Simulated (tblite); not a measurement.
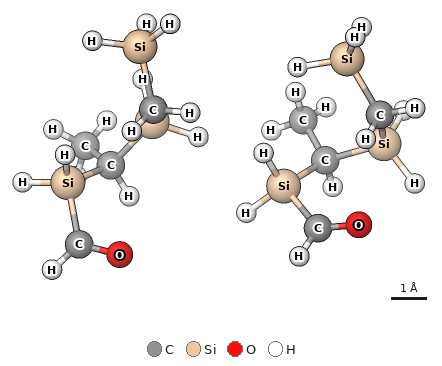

Two geometries of C₄H₁₄OSi₃, drawn at one scale. One is the start of a relaxation, the other its converged end. The picture is a ball-and-stick view, seen from a free direction.

Method: tblite, GFN2-xTB geometry optimisation, gas phase. 

Which of the two is the end point?

The right one is the relaxed one. Over 211 geometry steps the energy falls by 1.049 eV. An H atom moves most after the best rigid fit: 1.59 Å. Largest moves by element: H 1.59 Å, O 1.11 Å, C 0.84 Å, Si 0.72 Å. Near-neighbour distances that change, for instance: C–Si 1.835 → 1.926 Å, C–Si 1.837 → 1.893 Å, C–Si 1.870 → 1.915 Å, C–H 1.126 → 1.090 Å. Among the angles between lasting bonds that change: Si–C–Si 106.8° → 117.6°, C–Si–H 106.7° → 114.0°, Si–C–O 115.6° → 122.9°. Among other motions, groups turn about C–Si by about 60°, C–Si by about 55°, C–Si by about 45°.

Run time: the GFN2-xTB geometry optimisation behind this (22 atoms in its input) took 4 s of wall time on one thread of Arm Neoverse N1, with a peak memory of 0.18 GiB. The host was shared with other jobs.
